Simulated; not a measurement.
# Metal on semiconductor: SiC/AlN/TiB2, part 5 of 6

Wanted: barrier heights, local density of states and T(E) for SiC/AlN/TiB2. The semiconductor is SiC zinc blende(111), undoped, with its far face capped by hydrogen, and the metal is TiB2 AlB2(0001), with AlN zinc blende(111) between them (whole bilayers). After relaxation the nearest pair at the metal is B–Al at 2.63 Å, at a slant. The common net has a side of 3.097 Å, which strains the semiconductor by +0.0 %, the layer between by -0.5 % and the metal by +2.2 %, against typed lattice constants near PBE's. The first steps treat the bulk crystals alone.

PBE DFT, plane waves, PAW files (the session's first sound run).

So far, channels of the lower lead: step 5 (T(E) from the semiconductor into the metal, atomic planes …) 0.0278.

### Step 6. The contact's transmission, atomic planes in the barrier 6, gap between the electrodes 9.65 Å

Level of this step: PBE DFT, plane waves, PAW files; ballistic transmission by layer matching between semi-infinite leads.

System of this step: SiC/AlN/TiB2. The cell holds 39 atoms: 7 C, 7 Si, 3 N, 3 Al, 12 B, 6 Ti and 1 H. Cell: a = 3.097 Å, b = 3.097 Å, c = 58.090 Å, α = 90.0°, β = 90.0°, γ = 120.0°. Regions: left electrode, 14 atoms (7 C and 7 Si); barrier, 6 atoms (3 N and 3 Al); right electrode, 18 atoms (12 B and 6 Ti). Vacuum lies along c.

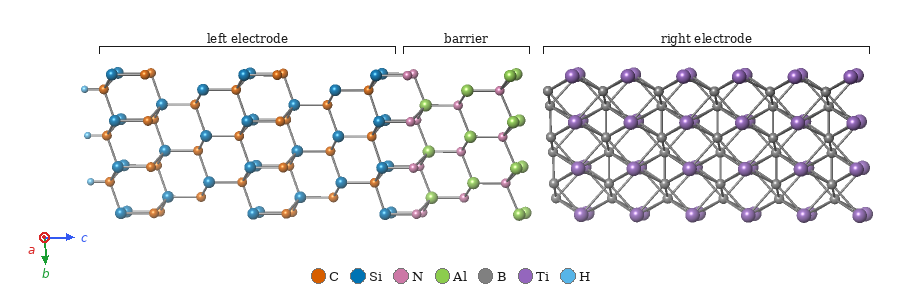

The cell of this step (carbon orange, silicon blue, nitrogen pink, aluminium green, boron grey, titanium purple, hydrogen blue). Bonds to atoms that aren't drawn are left out. 1×3×1 cells are drawn. Some periodic images of atoms are drawn too.

A thicker layer between them.

Input file input.yaml:

```yaml
crystal:
  lattice:
    - [3.097, 0.0, 0.0]
    - [-1.5485, 2.6820806755, 0.0]
    - [0.0, 0.0, 58.0900685611]
  atoms:
    - { symbol: C, position: [0.66666667, 0.33333333, 0.1394386373] }
    - { symbol: Si, position: [0.0, 0.0, 0.1503201761] }
    - { symbol: C, position: [0.0, 0.0, 0.1829688395] }
    - { symbol: Si, position: [0.33333333, 0.66666667, 0.1938503783] }
    - { symbol: C, position: [0.33333333, 0.66666667, 0.2264990417] }
    - { symbol: Si, position: [0.66666667, 0.33333333, 0.2373805805] }
    - { symbol: C, position: [0.66666667, 0.33333333, 0.2700292439] }
    - { symbol: Si, position: [0.0, 0.0, 0.2809107827] }
    - { symbol: C, position: [0.0, 0.0, 0.3135594461] }
    - { symbol: Si, position: [0.33333333, 0.66666667, 0.3244409849] }
    - { symbol: C, position: [0.33333333, 0.66666667, 0.3570896483] }
    - { symbol: Si, position: [0.66666667, 0.33333333, 0.3679711871] }
    - { symbol: C, position: [0.66666667, 0.33333333, 0.400827402] }
    - { symbol: Si, position: [0.0, 0.0, 0.4111613972] }
    - { symbol: "N", position: [0.0, 0.0, 0.4421060924] }
    - { symbol: Al, position: [0.33333333, 0.66666667, 0.4542252544] }
    - { symbol: "N", position: [0.33333333, 0.66666667, 0.4860781679] }
    - { symbol: Al, position: [0.66666667, 0.33333333, 0.4982510469] }
    - { symbol: "N", position: [0.66666667, 0.33333333, 0.5301931917] }
    - { symbol: Al, position: [0.0, 0.0, 0.543512838] }
    - { symbol: B, position: [0.33333333, 0.66666667, 0.5768263677] }
    - { symbol: B, position: [0.66666667, 0.33333333, 0.5777823379] }
    - { symbol: Ti, position: [0.0, 0.0, 0.6046249565] }
    - { symbol: B, position: [0.33333333, 0.66666667, 0.6320959386] }
    - { symbol: B, position: [0.66666667, 0.33333333, 0.6320959386] }
    - { symbol: Ti, position: [0.0, 0.0, 0.6595849981] }
    - { symbol: B, position: [0.33333333, 0.66666667, 0.6870740576] }
    - { symbol: B, position: [0.66666667, 0.33333333, 0.6870740576] }
    - { symbol: Ti, position: [0.0, 0.0, 0.7145631171] }
    - { symbol: B, position: [0.33333333, 0.66666667, 0.7420521765] }
    - { symbol: B, position: [0.66666667, 0.33333333, 0.7420521765] }
    - { symbol: Ti, position: [0.0, 0.0, 0.769541236] }
    - { symbol: B, position: [0.33333333, 0.66666667, 0.7970302955] }
    - { symbol: B, position: [0.66666667, 0.33333333, 0.7970302955] }
    - { symbol: Ti, position: [0.0, 0.0, 0.824519355] }
    - { symbol: B, position: [0.33333333, 0.66666667, 0.8520084145] }
    - { symbol: B, position: [0.66666667, 0.33333333, 0.8520084145] }
    - { symbol: Ti, position: [0.0, 0.0, 0.879497474] }
    - { symbol: H, position: [0.66666667, 0.33333333, 0.120502526] }
kpoints:
  mp_grid: { grid: [12, 12, 1] }
scf:
  occupations: { method: fermi_dirac, width: 0.1 }
  max_iter: 150
hamiltonian:
  xc: pbe
efield:
  axis: 3
  dipole_correction: true
output:
  transmission:
    kmesh: [18, 18]
    e_range: [-2.5, 2.5]
    de: 0.05
    leads: [[5, 7], [29, 32]]
  dos: { projected: true, e_range: [-6, 5], de: 0.05 }
  write_potential: true
  write_density: true
  volumetric_format: npy
```

On the command line:

```sh
> dft run input.yaml --threads 4 --pin off --max-ram 16384MiB --backend cpu --events-out ev --progress --plain --runs-dir out
```

Numbers of over 12 decimals in the logs are rounded to 6 here.

Log:

```text
[...]
Crystal: 39 atoms, lattice volume = 482.520 Å³
Basis set: ecut = 420 eV, 9375 PW (Γ)
Bands: 134, of which v1, the nominal top of the filled ones, is band 95 counted from 1 (94 counted from 0)
Symmetry: 6 space group operations
[...]
k-points: 19 of 144 (time reversal used)
[...]
SCF iter   1: F=—  HF=-25882.910739 eV  |F-HF|=—  |Δ(HF+E_count)|=         —  Δρ=4.03e-3  dr2=1.85e0  ethr=1.77e-3  p=-0.107 e·Å  D=-4.02e-2 V/Å  ΔV_dip=2.33 eV  dr2_dipole=4.23e-1  V_vac-E_F(+/−)=4.68/2.35 eV  ⟨swp⟩=11.6  Hψ=15158  notcnv=0  defer=94
[...]
SCF iter  15: F=-25882.817324 eV  HF=-25882.817324 eV  |F-HF|=1.17e-8  |Δ(HF+E_count)|=   3.52e-9  Δρ=1.60e-6  dr2=3.86e-8  ethr=5.29e-11  p=-0.085 e·Å  D=-3.17e-2 V/Å  ΔV_dip=1.84 eV  dr2_dipole=4.35e-9  V_vac-E_F(+/−)=4.57/2.75 eV  ⟨swp⟩=20.1  Hψ=10778  notcnv=0
[...]
SCF 1 converged in 15 iterations: F = -25882.817324 eV  dr2 = 3.86e-8
[...]
transmission: 155 of 1517 steps passed
transmission: 307 of 1517 steps passed
[...]
transmission: 1517 of 1517 steps passed
[...]
SCF converged after 15 iterations
Free energy (F): -25882.817324 eV
[...]
Internal energy: -25882.648302 eV  (E = F + TS)
E sigma→0 (E₀):  -25882.732813 eV
Entropy (-TS):   -0.169023 eV (-4.334 meV/atom)
Fermi energy:    8.637888 eV
Dipole field:    D = -0.031777 V/Å  (p = -0.084737 e·Å, saw-weighted, corrected)
Work function:   Φ+ = 4.5687 eV (in doubt: plateau slope 1.5e-1 eV/Å)   Φ− = 2.7456 eV
[...]
--- Band table (eV; the first three rows and the last of 19) ---
  k-point 0: bands = [... 91 lower, 8.4018, 8.4224, 8.6685, 8.6685, 8.8154, 9.0522, 9.0522, 9.3075, ... 35 higher]
  k-point 1: bands = [... 91 lower, 8.5032, 8.6625, 8.8189, 8.9472, 8.9903, 9.0420, 9.2134, 9.4180, ... 35 higher]
  k-point 2: bands = [... 91 lower, 8.0935, 8.1224, 8.4612, 8.4980, 9.3588, 9.3908, 9.5459, 9.5649, ... 35 higher]
  k-point 18: bands = [... 91 lower, 6.9080, 7.4869, 7.9753, 8.7184, 8.7185, 10.2384, 10.2634, 10.3310, ... 35 higher]
--- Transmission ---
  basis      : 73 plane waves across, 41 finite elements along
  points     : 37, standing for a mesh of 18 x 18
[...]
channels       : 2.777778e-2 a spin
[...]
slowest decay  : 0.0711 /Å at (0.4444, 0.0556)
[...]
channels       : 2.685185e-1 a spin
[...]
slowest decay  : 0.0496 /Å at (0.2778, 0.2222)
  junction   : crystal 0 to crystal 1, 16.95 to 40.01 Å
    transmission   : 0.000000e0 a spin
[...]
```

The job ended after 3 min (4 threads of Arm Neoverse V1, shared host; peak memory 2.5 GiB; 12 min of CPU time).

Numbers from this step:

- free energy: -25882.8173 eV
- Fermi energy: 8.638 eV
- potential step in the lower lead: 115.3 meV
- potential step in the upper lead: 26.4 meV

One spin. The transmission, zone mean by energy, zero at the Fermi level:

| energy (eV) | transmission, zone mean |
| --- | --- |
| -2.500 | 0.0213 |
| -2.000 | 6.4e-4 |
| -1.500 | 0 |
| -1.000 | 0 |
| -0.500 | 0 |
| 0.000 | 0 |
| 0.500 | 0 |
| 1.000 | 0.0107 |
| 1.500 | 0.0318 |
| 2.000 | 0.0496 |
| 2.500 | 0.158 |

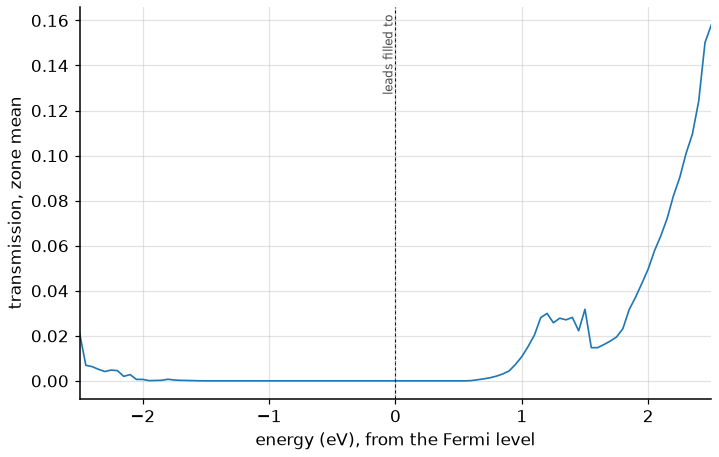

Transmission, zone mean against energy.

One spin. Open channels, zone mean against energy, zero at the Fermi level:

| energy (eV) | lower lead | upper lead |
| --- | --- | --- |
| -2.5000 | 0.972 | 0.938 |
| -2.2500 | 0.657 | 0.790 |
| -2.0000 | 0.472 | 0.744 |
| -1.7500 | 0.213 | 0.781 |
| -1.5000 | 0 | 0.880 |
| -1.2500 | 0 | 0.843 |
| -1.0000 | 0 | 0.657 |
| -0.7500 | 0 | 0.620 |
| -0.5000 | 0 | 0.559 |
| -0.2500 | 0 | 0.269 |
| 0.0000 | 0.0278 | 0.269 |
| 0.2500 | 0.0648 | 0.528 |
| 0.5000 | 0.139 | 0.719 |
| 0.7500 | 0.176 | 0.960 |
| 1.0000 | 0.306 | 1.09 |
| 1.2500 | 0.343 | 1.18 |
| 1.5000 | 0.472 | 1.44 |
| 1.7500 | 0.528 | 1.63 |
| 2.0000 | 0.602 | 1.96 |
| 2.2500 | 0.713 | 2.00 |
| 2.5000 | 0.898 | 1.87 |

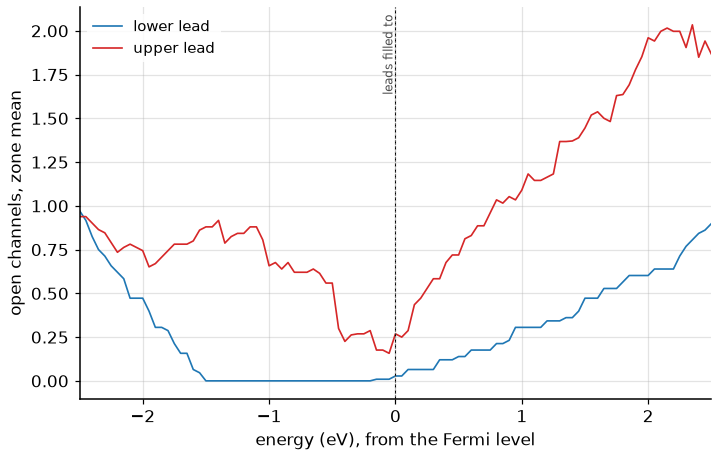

Open channels, zone mean against energy.

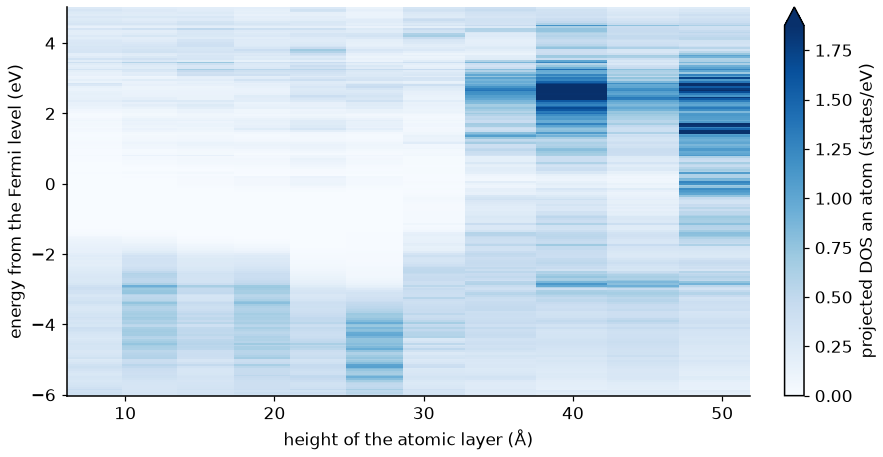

Projected DOS an atom over height of the atomic layer and energy from the Fermi level. Layers: H C Si C Si C Si C Si C Si C Si C Si N Al N Al N Al B2 Ti B2 Ti B2 Ti B2 Ti B2 Ti B2 Ti; projections on atoms miss part of the total, and the computed bands can run out at the top of the range; a column is the mean of 3 neighbouring layers, the last of those left over.

The semiconductor's channels close between -1.55 and -0.15 eV. In the worse lead the potential repeats within 115 meV, which the program flags as too much for a lead, so a field runs through the lead, as a polar stacking gives, or the lead is short. At one or more of this run's solves the program warned of density in the dipole ramp over its bound, where dipole, forces and levels can be off.

### Step 7. The contact's transmission, atomic planes in the barrier 8, gap between the electrodes 12.21 Å

System of this step: SiC/AlN/TiB2. The cell holds 41 atoms: 7 C, 7 Si, 4 N, 4 Al, 12 B, 6 Ti and 1 H. Its edges and angles: a = 3.097 Å, b = 3.097 Å, c = 60.653 Å, α = 90.0°, β = 90.0°, γ = 120.0°. Regions: left electrode, 14 atoms (7 C and 7 Si); barrier, 8 atoms (4 N and 4 Al); right electrode, 18 atoms (12 B and 6 Ti). Vacuum lies along c.

A thicker layer between them.

Input file input.yaml:

```yaml
crystal:
  lattice:
    - [3.097, 0.0, 0.0]
    - [-1.5485, 2.6820806755, 0.0]
    - [0.0, 0.0, 60.6527133183]
  atoms:
    - { symbol: C, position: [0.66666667, 0.33333333, 0.1335471994] }
    - { symbol: Si, position: [0.0, 0.0, 0.1439689811] }
    - { symbol: C, position: [0.0, 0.0, 0.175238202] }
    - { symbol: Si, position: [0.33333333, 0.66666667, 0.1856599837] }
    - { symbol: C, position: [0.33333333, 0.66666667, 0.2169292047] }
    - { symbol: Si, position: [0.66666667, 0.33333333, 0.2273509863] }
    - { symbol: C, position: [0.66666667, 0.33333333, 0.2586202073] }
    - { symbol: Si, position: [0.0, 0.0, 0.269041989] }
    - { symbol: C, position: [0.0, 0.0, 0.30031121] }
    - { symbol: Si, position: [0.33333333, 0.66666667, 0.3107329916] }
    - { symbol: C, position: [0.33333333, 0.66666667, 0.3420022126] }
    - { symbol: Si, position: [0.66666667, 0.33333333, 0.3524239942] }
    - { symbol: C, position: [0.66666667, 0.33333333, 0.3838919974] }
    - { symbol: Si, position: [0.0, 0.0, 0.3937893698] }
    - { symbol: "N", position: [0.0, 0.0, 0.4234266172] }
    - { symbol: Al, position: [0.33333333, 0.66666667, 0.435033731] }
    - { symbol: "N", position: [0.33333333, 0.66666667, 0.4655408234] }
    - { symbol: Al, position: [0.66666667, 0.33333333, 0.4771993847] }
    - { symbol: "N", position: [0.66666667, 0.33333333, 0.5077919383] }
    - { symbol: Al, position: [0.0, 0.0, 0.5194504995] }
    - { symbol: "N", position: [0.0, 0.0, 0.5500430531] }
    - { symbol: Al, position: [0.33333333, 0.66666667, 0.5627999295] }
    - { symbol: B, position: [0.66666667, 0.33333333, 0.5947059255] }
    - { symbol: B, position: [0.0, 0.0, 0.5956215048] }
    - { symbol: Ti, position: [0.33333333, 0.66666667, 0.6213299929] }
    - { symbol: B, position: [0.66666667, 0.33333333, 0.6476402954] }
    - { symbol: B, position: [0.0, 0.0, 0.6476402954] }
    - { symbol: Ti, position: [0.33333333, 0.66666667, 0.6739679114] }
    - { symbol: B, position: [0.66666667, 0.33333333, 0.7002955275] }
    - { symbol: B, position: [0.0, 0.0, 0.7002955275] }
    - { symbol: Ti, position: [0.33333333, 0.66666667, 0.7266231436] }
    - { symbol: B, position: [0.66666667, 0.33333333, 0.7529507597] }
    - { symbol: B, position: [0.0, 0.0, 0.7529507597] }
    - { symbol: Ti, position: [0.33333333, 0.66666667, 0.7792783757] }
    - { symbol: B, position: [0.66666667, 0.33333333, 0.8056059918] }
    - { symbol: B, position: [0.0, 0.0, 0.8056059918] }
    - { symbol: Ti, position: [0.33333333, 0.66666667, 0.8319336079] }
    - { symbol: B, position: [0.66666667, 0.33333333, 0.8582612239] }
    - { symbol: B, position: [0.0, 0.0, 0.8582612239] }
    - { symbol: Ti, position: [0.33333333, 0.66666667, 0.88458884] }
    - { symbol: H, position: [0.66666667, 0.33333333, 0.11541116] }
kpoints:
  mp_grid: { grid: [12, 12, 1] }
scf:
  occupations: { method: fermi_dirac, width: 0.1 }
  max_iter: 150
hamiltonian:
  xc: pbe
efield:
  axis: 3
  dipole_correction: true
output:
  transmission:
    kmesh: [18, 18]
    e_range: [-2.5, 2.5]
    de: 0.05
    leads: [[5, 7], [31, 34]]
  dos: { projected: true, e_range: [-6, 5], de: 0.05 }
  write_potential: true
  write_density: true
  volumetric_format: npy
```

Log:

```text
[...]
Crystal: 41 atoms, lattice volume = 503.806 Å³
Basis set: ecut = 420 eV, 9791 PW (Γ)
Bands: 140, of which v1, the nominal top of the filled ones, is band 99 counted from 1 (98 counted from 0)
Symmetry: 6 space group operations
[...]
k-points: 19 of 144 (time reversal used)
[...]
points     : 37, standing for a mesh of 18 x 18
[...]
channels       : 2.777778e-2 a spin
[...]
slowest decay  : 0.0725 /Å at (0.4444, 0.0556)
[...]
channels       : 2.685185e-1 a spin
[...]
slowest decay  : 0.0496 /Å at (0.2778, 0.2222)
  junction   : crystal 0 to crystal 1, 16.95 to 42.58 Å
    transmission   : 0.000000e0 a spin
[...]
[key lines of the parts left out:]
SCF converged after 17 iterations
Free energy (F): -26806.971474 eV
Fermi energy:    8.668561 eV
Dipole field:    D = -0.030274 V/Å  (p = -0.084290 e·Å, saw-weighted, corrected)
Work function:   Φ+ = 4.5405 eV (in doubt: plateau slope 2.8e-1 eV/Å)   Φ− = 2.7478 eV
```

The job ended after 3.4 min (4 threads; peak memory 2.7 GiB).

The semiconductor's channels close between -1.55 and -0.15 eV. In the worse lead the potential repeats within 114 meV, which the program flags as too much for a lead, so a field runs through the lead, as a polar stacking gives, or the lead is short. At one or more of this run's solves the program warned of density in the dipole ramp over its bound, where dipole, forces and levels can be off.

### Step 8. Comparing the runs

Times are for 4 threads of Arm Neoverse V1, shared host. The series side by side:

| no. | gap between the electrodes (Å) | potential step in the lower lead (meV) | time | memory (GiB) |
| --- | --- | --- | --- | --- |
| 1 | 7.09 | 111.6 | 2.7 min | 2.3 |
| 2 | 9.65 | 115.3 | 3 min | 2.5 |
| 3 | 12.21 | 113.8 | 3.4 min | 2.7 |

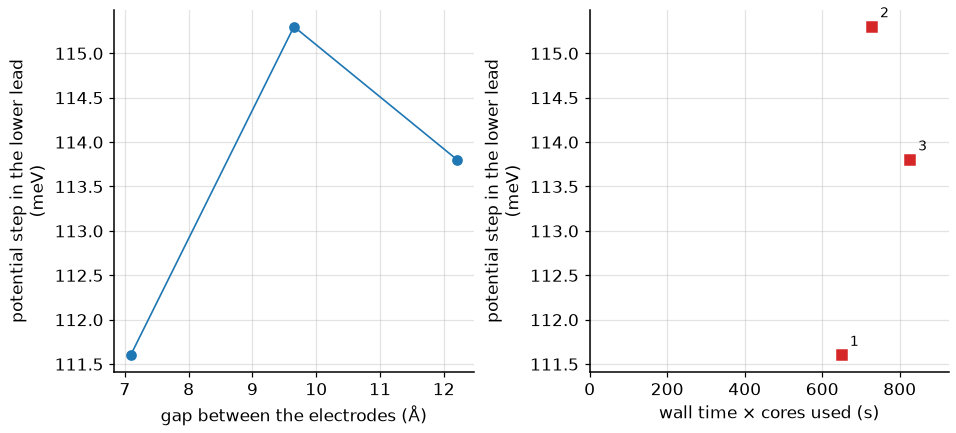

The series as plots; the last panel sets the first result against cost, with the runs numbered as in the table.

The runs together. The transmission, zone mean by energy, zero at the Fermi level:

| energy (eV) | 7.09 | 9.65 | 12.21 |
| --- | --- | --- | --- |
| -2.5000 | 0.0524 | 0.0213 | 0.00409 |
| -2.2500 | 0.0209 | 0.00479 | 8.0e-4 |
| -2.0000 | 0.00250 | 6.4e-4 | 5.0e-4 |
| -1.7500 | 0.00152 | 3.6e-4 | 1.3e-4 |
| -1.5000 | 0 | 0 | 0 |
| -1.2500 | 0 | 0 | 0 |
| -1.0000 | 0 | 0 | 0 |
| -0.7500 | 0 | 0 | 0 |
| -0.5000 | 0 | 0 | 0 |
| -0.2500 | 0 | 0 | 0 |
| 0.0000 | 0 | 0 | 0 |
| 0.2500 | 0 | 0 | 0 |
| 0.5000 | 0 | 0 | 0 |
| 0.7500 | 0.0188 | 0.00140 | 4.8e-4 |
| 1.0000 | 0.0717 | 0.0107 | 0.00436 |
| 1.0500 | 0.0757 | 0.0152 | 0.00640 |
| 1.1500 | 0.0484 | 0.0281 | 0.0364 |
| 1.2500 | 0.0496 | 0.0258 | 0.0317 |
| 1.5000 | 0.0462 | 0.0318 | 0.0168 |
| 1.7500 | 0.0488 | 0.0195 | 0.0151 |
| 2.0000 | 0.0869 | 0.0496 | 0.0307 |
| 2.2500 | 0.128 | 0.0903 | 0.0509 |
| 2.5000 | 0.265 | 0.158 | 0.0978 |

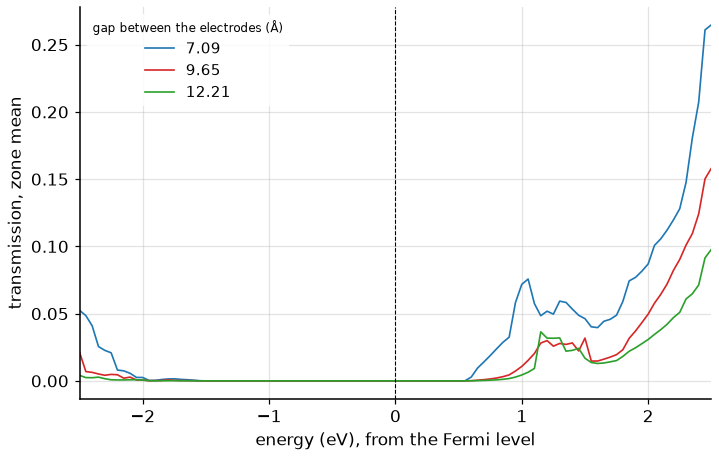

Transmission, zone mean against energy.

(Continued in part 6 of 6.)

[Logs are printed without paths, hosts, clocks, repeated set-up lines and the standing remarks that a program may print on its own settings, such as how far it seeks lower states.]

[Hosts, paths, dates, database ids (printed as entryN), source tags and the programs' standing remarks are cut or masked in the printed files.]
